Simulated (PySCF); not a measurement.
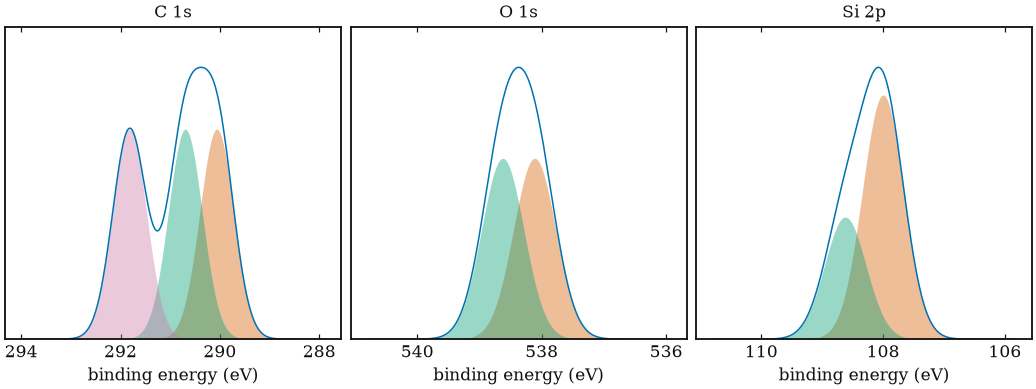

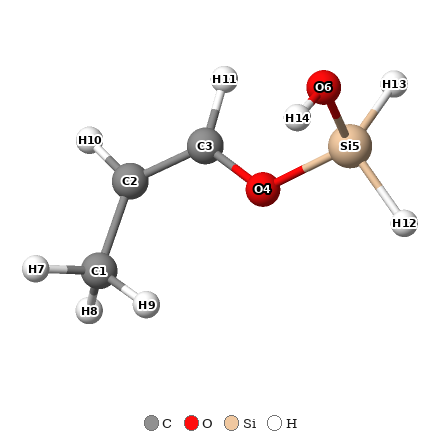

Simulated XPS of C₃H₈O₂Si, SMILES C/C=C\O[SiH2]O. Vertical core-electron binding energies by ΔSCF (B3LYP, pcX-2 on the ionised atom, pcseg-1 elsewhere, spin-free X2C; PySCF, at a PBE0-D3(BJ)/def2-SVP geometry (no frequency check)), gas phase, against the vacuum level. One atom of each kind was ionised; within a panel, areas follow the number of like atoms and 2j + 1 (2p levels are split by first-order spin-orbit coupling, an approximation), each panel is scaled alone, Gaussians of 0.8 eV full width. Only the regions named are shown. Lines closer than the width merge in the curve.

Which atoms give which peak?

Answer.
| level | atoms | binding energy (eV) |
| --- | --- | --- |
| C 1s | C3 | 291.8 |
| C 1s | C1 | 290.7 |
| C 1s | C2 | 290.1 |
| O 1s | O6 | 538.6 |
| O 1s | O4 | 538.1 |
| Si 2p1/2 | Si5 | 108.6 |
| Si 2p3/2 | Si5 | 108.0 |

How large is the chemical shift across the C 1s region?

Answer. 1.8 eV, from C2 at 290.1 eV to C3 at 291.8 eV.

Caveats: one conformer of a flexible molecule.

Timing: the PySCF run behind this (14 atoms in its input) took 1.8 min (wall time) on one thread of Arm Neoverse N1, with a peak memory of 0.71 GiB. The host was shared with other jobs, which can slow a run.
